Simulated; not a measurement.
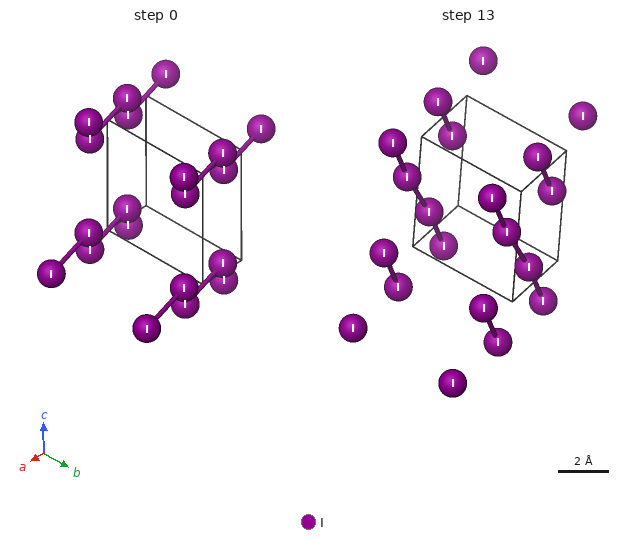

The structure of solid I (built on the random type) (coarse preliminary run) before (left) and after (right) a relaxation, at one scale.

A ball-and-stick model of the cell of the calculation, repeated 2 × 2 × 1 with one cell outlined, seen slightly off an axis.

Case: random cell without symmetry.

Computed with DFT PBE, scalar-relativistic, plane waves, PAW. Settings: plane-wave cutoff 420 eV; k-point mesh 4 × 4 × 4; occupations gaussian; smearing width 0.1 eV; no spin polarisation; cell and atoms relaxed; force threshold 0.04 eV/Å; at most 70 steps.

Summarise the run.

Answer. The largest moves relative to the cell, 0.58 Å, are those of I atoms. Cell: a 4.429 → 5.086 Å (+14.8 %), b 4.911 → 5.228 Å (+6.5 %), c 4.587 → 4.495 Å (−2.0 %), α 109.6° → 107.3°, β 89.8° → 103.7°, γ 77.7° → 73.7°. Volume +18.0 %. Among the contacts that change: I–I 4.234 → 2.973 Å, I–I 2.805 → 3.776 Å, I–I 2.432 → 2.974 Å. New bonds form: I–I (4.23 → 2.97 Å). Bonds break: I–I (2.80 → 3.78 Å). The space group stays P-1 (No. 2). Over 10 accepted moves (13 points after the start) the energy falls by 2.225 eV per cell of the calculation. Largest force component: 4 eV/Å at the start, 0.0076 eV/Å at the end. The pressure goes from 14.69 to 0.00 GPa. The line search rejected the trial step at point 7 of the run. At 2 points the geometry stayed and the basis and grid were re-selected for the new cell (energy shift of 11.9 meV per cell of the calculation at most each time).

Run time: the PBE cell relaxation behind this (2 atoms in its input) took 99 s of wall time on one thread (processor not recorded). The program was a development build.
